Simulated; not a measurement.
```
Ga As N
1.0
     4.83576    0.00000    0.00000
     0.00000    4.83576    0.00000
     0.00000    0.00000    4.83576
Ga As N
1 3 4
Direct
  0.00000 0.00000 0.00000
  0.00000 0.50000 0.50000
  0.50000 0.00000 0.50000
  0.50000 0.50000 0.00000
  0.24001 0.24001 0.24001
  0.75999 0.75999 0.24001
  0.24001 0.75999 0.75999
  0.75999 0.24001 0.75999
```

Space group P-43m; a cell that goes back to a database of computed crystals (as listed there, or changed since), not necessarily the ambient phase; started from the CdHg3Te4-215 prototype, which need not be the ambient phase.

Theory: DFT, PBEsol, plane waves, PAW.

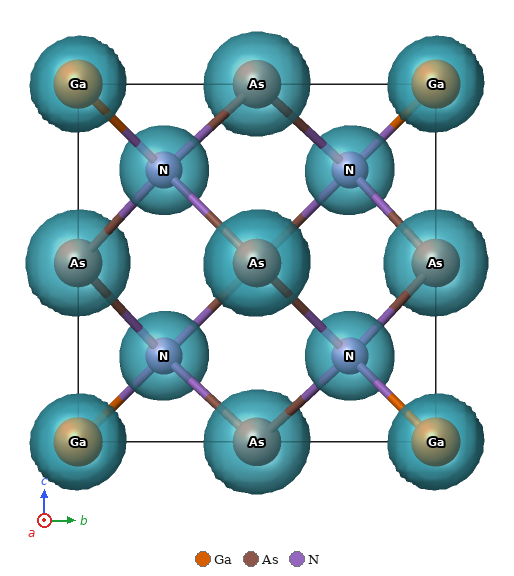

GaAs3N4. Isosurface of the valence charge density (pseudo) at 1.5 e/Å³ (cyan), seen along the a axis. Sticks mark near contacts.

The density is the valence pseudo-density of a PAW calculation; it isn't the true density close to the nuclei.

**What does this surface tell about the bonding?**

At this value the density breaks into separate islands; it holds about 60 % of the electrons treated as valence (semicore included). It bridges none of the near contacts. It is pinched off along the sampled Ga–N (2.01 Å) and As–N (2.12 Å) contacts. On the grid the lowest density along these lines, outside the cores, is 0.63 e/Å³ (Ga–N, 2.01 Å) and 0.62 e/Å³ (As–N, 2.12 Å).

Time and hardware: the PBEsol relaxation behind this (8 atoms in its input) took 15 s (wall time) on 4 threads of Arm Neoverse V1, with a peak memory of 0.46 GiB. Launch command: `dft run input.yaml --threads 4 --pin off --max-ram 4608MiB --backend cpu --events-out ev --progress --plain --runs-dir out`. The host was shared, and the program was a development build.
